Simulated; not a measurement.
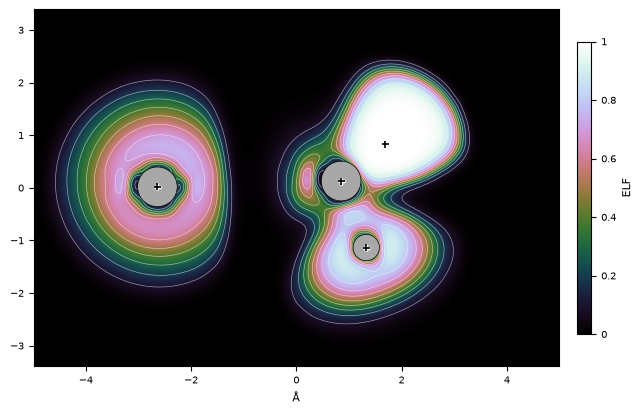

The ELF on a plane through atoms (crosses mark nuclei in the plane; grey discs cover the cores).

Computed with RKS PBE0-D4/def2-TZVPPD.

Candidates:
A. HCl···BF3 (SMILES Cl.FB(F)F)
B. CH4···CH2O2 (SMILES C.OC=O)
C. HCN···CH2F2 (SMILES C#N.FCF)

### Which candidate gave the map?

Candidate C: HCN···CH2F2 on the plane of atoms F4, C5 and H7, which holds C, F and H. C–F (1.35 Å): the ELF peaks at about 0.85 between the atoms; a shared but strongly polarised pair. C–H (1.09 Å): the ELF climbs to about 1 towards the hydrogen, as it does in any bond to H (a covalent bond by its length).

Run times: 3 timed runs behind this (PBE0-D4/def2-TZVPPD) needed 0.75 to 1.3 s of wall time each, on 4 threads of AMD EPYC 9R45 or Intel Xeon 6975P-C. Shared hosts; development build.
